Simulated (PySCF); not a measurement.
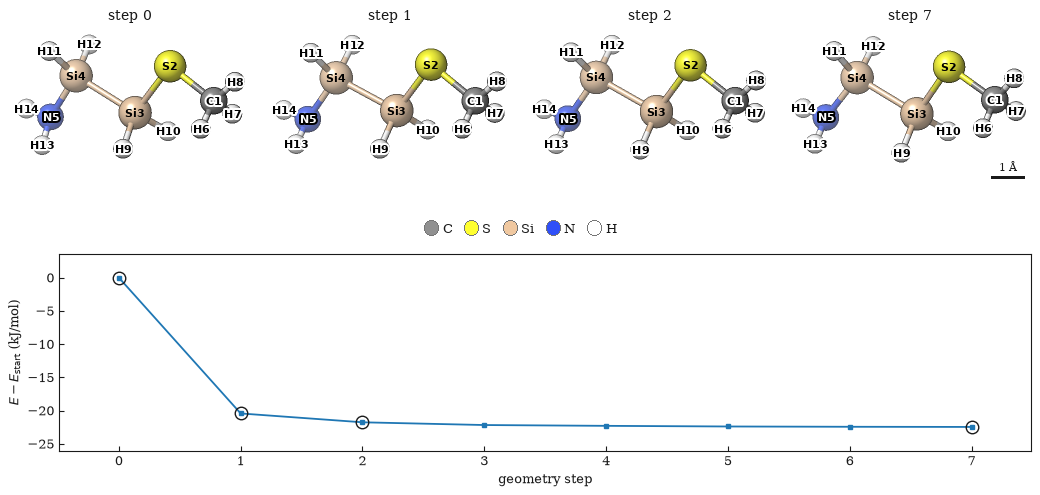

Frames of a relaxation of CH9NSSi2, marked on the history of the run. A ball-and-stick model, seen at a tilt.

The start comes from GFN2-xTB. Its atoms were then displaced at random by about 0.01 Å.

Computed with PySCF, PBE0-D3(BJ)/def2-SVP geometry optimisation, gas phase. 

Q: What happens along the run?

A: The energy falls by 22.5 kJ/mol in 7 geometry steps. H13 moves most after the best rigid fit: 0.22 Å. By element the largest moves are H 0.22 Å, N 0.14 Å, C 0.09 Å, Si 0.07 Å, S 0.04 Å. Some distances before and after: Si3–H10 1.446 → 1.499 Å, C1–S2 1.783 → 1.822 Å, Si4–H12 1.456 → 1.495 Å, Si4–N5 1.699 → 1.736 Å. Bond angles that change, for instance: S2–Si3–H9 104.6° → 110.7°, Si4–Si3–H10 117.2° → 111.3°, Si4–Si3–H9 115.9° → 110.5°. From step 0 to 1: H13 moves most (0.19 Å), energy −20.4 kJ/mol. From step 1 to 2: H8 moves most (0.04 Å), energy −1.33 kJ/mol. From step 2 to 7: H9 moves most (0.12 Å), energy −0.70 kJ/mol.

Cost: the PBE0-D3(BJ)/def2-SVP geometry optimisation behind this (14 atoms in its input) took 46 s of wall time on one thread of Arm Neoverse V2, with a peak memory of 0.52 GiB. The host was shared with other jobs, which can slow a run.
